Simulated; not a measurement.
## Electronic structure of C$_{3}$HP (SMILES C1=C2P=C12) in real space

Input file:

```
crystal:
  periodic: [false, false, false]
  atoms:
    - {symbol: C, position_ang: [-1.509555, -0.977637, -1.107258]}
    - {symbol: C, position_ang: [-2.396369, -1.966058, -0.863627]}
    - {symbol: C, position_ang: [-2.198967, -0.795978, 0.092771]}
    - {symbol: P, position_ang: [-3.400444, -1.884252, 0.689676]}
    - {symbol: H, position_ang: [-0.762993, -0.571191, -1.765112]}
basis:
  gaussian:
    orbitals: def2-TZVPD
hamiltonian:
  xc: {name: PBE0}
output: {forces: true, orbitals: {seedname: orbitals}}
```

Run with:

```sh
dft run input.yaml --threads 1 --pin off --max-ram 2610MiB --events-out events.jsonl --progress --plain --runs-dir runs
```

Geometry: B3LYP/6-31G*.

The calculation used isolated molecule in a Gaussian basis; Kohn-Sham density functional theory, functional PBE0.

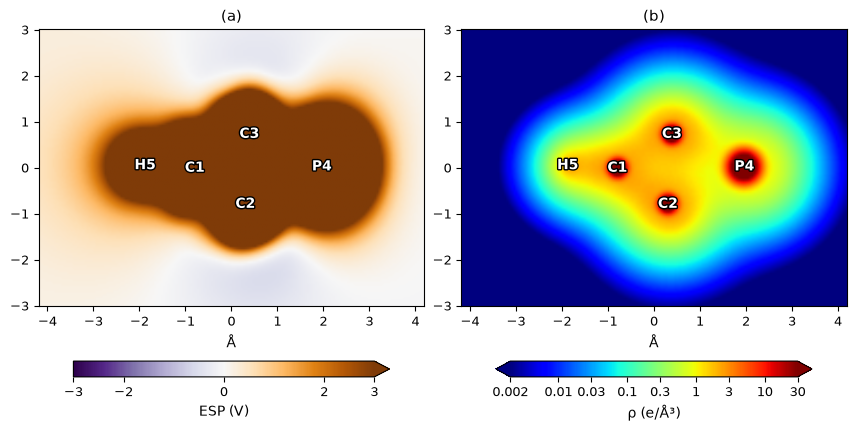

Figure 1. (a) molecular electrostatic potential; (b) electron density on the molecular plane.

Q: Describe what can be read from this map.

A: The plane passes through C, P and H nuclei. C–C (1.35 Å): ρ is about 2.1 e/Å³ halfway. C–P (1.73 Å): ρ is about 1.2 e/Å³ halfway. C–H (1.07 Å): ρ at the midpoint is about 2.1 e/Å³. C–C (1.40 Å): the density is about 1.9 e/Å³ at the midpoint. C–C (1.52 Å): the density is about 1.5 e/Å³ at the midpoint. In this plane, outside the dense part of the molecule, the potential is most negative (−0.6 V) near C2.

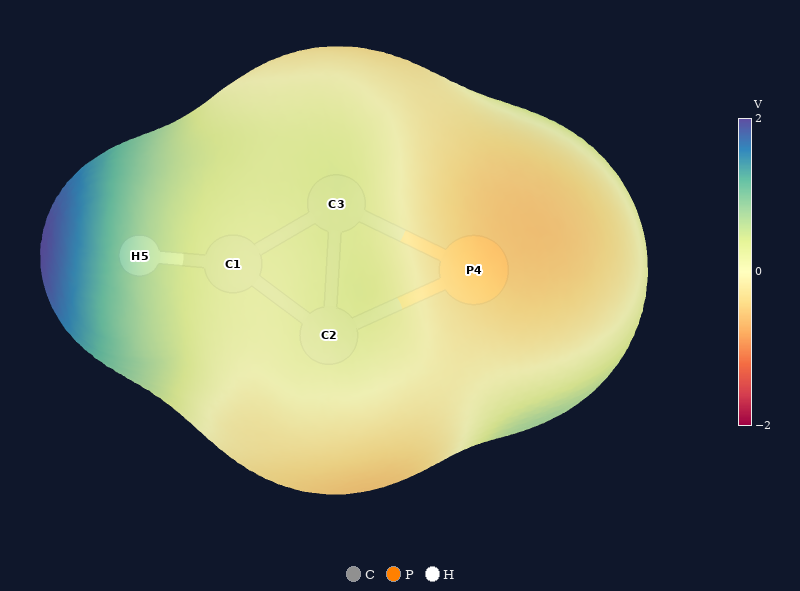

Figure 2. The electrostatic potential painted on the density surface at 0.002 e/bohr³, seen at a tilt; red is negative and blue positive.

Q: Describe the electrostatic potential map.

A: The most negative region (about −0.6 V) lies over P4, the most positive (about +1.9 V) over H5.

Q: What dipole moment does the calculation give?

A: Its dipole moment is 1.42 D.

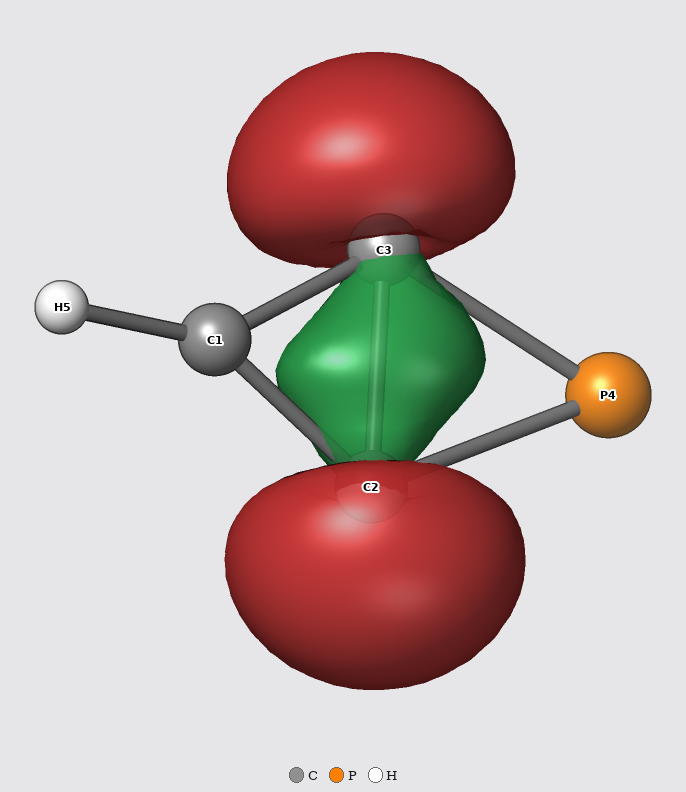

Figure 3. The HOMO−1 at ±0.2 Å⁻³ᐟ² (green and red are the two phases), seen at a tilt.

Q: Describe this orbital and give its energy.

A: It lies mainly on C2 (about 45 %), C3 (about 40 %) and C1 (about 5 %); it is symmetric in the molecular plane (an in-plane orbital: σ, lone-pair or in-plane π type). Its energy is −8.67 eV.

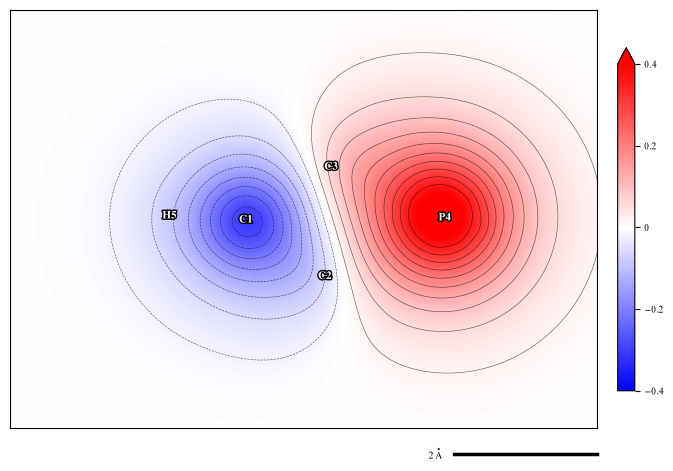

Figure 4. The HOMO on a plane 0.8 Å above the molecular plane (values in Å⁻³ᐟ²; the overall sign is arbitrary).

Q: What is the character of this orbital?

A: It lies mainly on P4 (about 60 %), C1 (about 20 %), C3 (about 10 %) and C2 (about 5 %); it changes sign across the molecular plane (π type); π-bonding across C1–C2; π-antibonding (a node) across C1–C3 and C2–C3. Its energy is −6.06 eV.

Cost: the run behind this (5 atoms in its input) took 6.3 s on one thread of AMD EPYC 7R43 (Zen 3). The host was shared with other jobs. The program was a development build.
